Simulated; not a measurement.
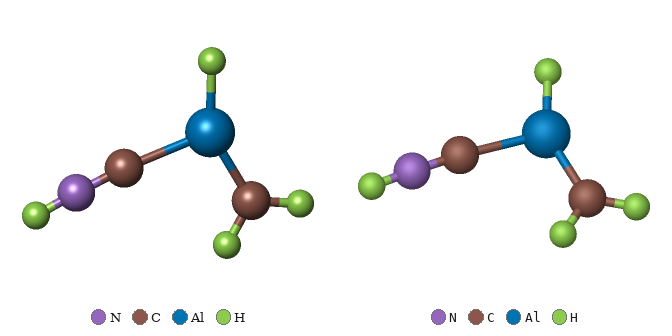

Two views of one molecule.

The geometry was computed by an optimisation with PBE0-D4/def2-TZVP. No frequency run is at hand to confirm it as a minimum.

Describe the molecule.

The molecule is C₂H₄AlN. This geometry has Cs symmetry. All atoms lie on one plane. Coordination: 1 N linear; 1 C linear; 1 C trigonal planar; 1 Al trigonal planar.

More results for the same structure follow; atom numbers are the same in all pictures, views and colours differ.

Geometry

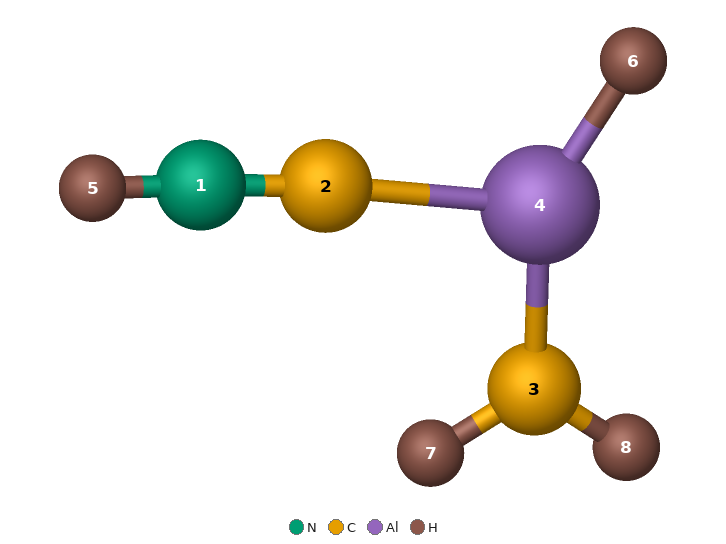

The atoms are numbered. No frequency run is at hand to confirm it as a minimum.

Which atoms are bonded, and how long are the bonds?

```json
{"bond": "N1–C2", "length (Å)": "1.158"}
{"bond": "N1–H5", "length (Å)": "0.997"}
{"bond": "C2–Al4", "length (Å)": "2.016"}
{"bond": "C3–Al4", "length (Å)": "1.815"}
{"bond": "C3–H7", "length (Å)": "1.089"}
{"bond": "C3–H8", "length (Å)": "1.087"}
{"bond": "Al4–H6", "length (Å)": "1.578"}
```

Electronic properties

No frequency run is at hand to confirm it as a minimum. Properties computed with RKS PBE0-D4/def2-TZVPP.

What is the LUMO energy (Kohn–Sham orbital)?

Answer. −1.67 eV.

Estimate the HOMO energy (Kohn–Sham orbital).

Answer. −4.87 eV.

Estimate the dispersion correction.

Answer. −10.7 kJ/mol.

Charges

The questions are on Mulliken charges. No frequency run is at hand to confirm it as a minimum. Method: RKS PBE0-D4/def2-TZVP.

Which atom carries the highest charge (most positive or least negative)?

Answer. H5 (0.33 e).

And the lowest?

Answer. C3 (−0.59 e).

List the Mulliken charges.

```
atom  value (e)
  N1      −0.12
  C2       0.00
  C3      −0.59
 Al4       0.22
  H5       0.33
  H6      −0.09
  H7       0.13
  H8       0.13
```

Dipole moment

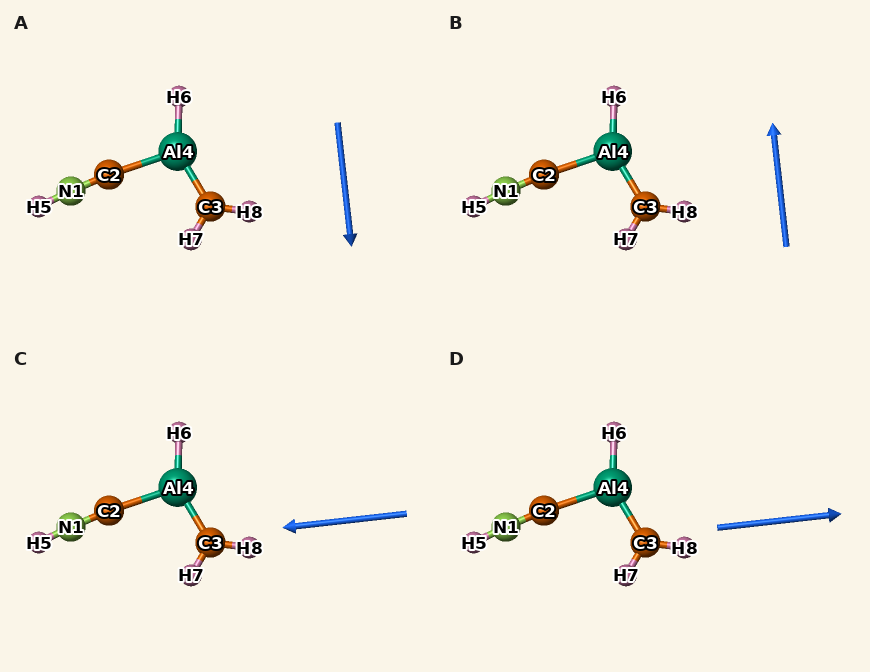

The same molecule four times, each with an arrow. No frequency run is at hand to confirm it as a minimum. Method: RKS PBE0-D4/def2-TZVP.

Which arrow points along the dipole moment, from the negative to the positive end?

Answer. C. The dipole moment is 5.80 D; it points from the side of H8 to the side of H5 (the outermost atoms at the two ends).

Mulliken values depend strongly on the basis set and can even reverse the polarity of a bond.

Wall-clock times with 8 atoms in the input: PBE0-D4/def2-TZVPP, 2.6 s; PBE0-D4/def2-TZVP, 56 s. They ran on 2 threads of Arm Neoverse V1. Launch command: `dft run in.yaml --threads 2 --pin off --events-out ev --progress --plain --max-ram 4352MiB`. This isn't a like-for-like benchmark. The hosts were shared, so the times are rough. The program was a development build.
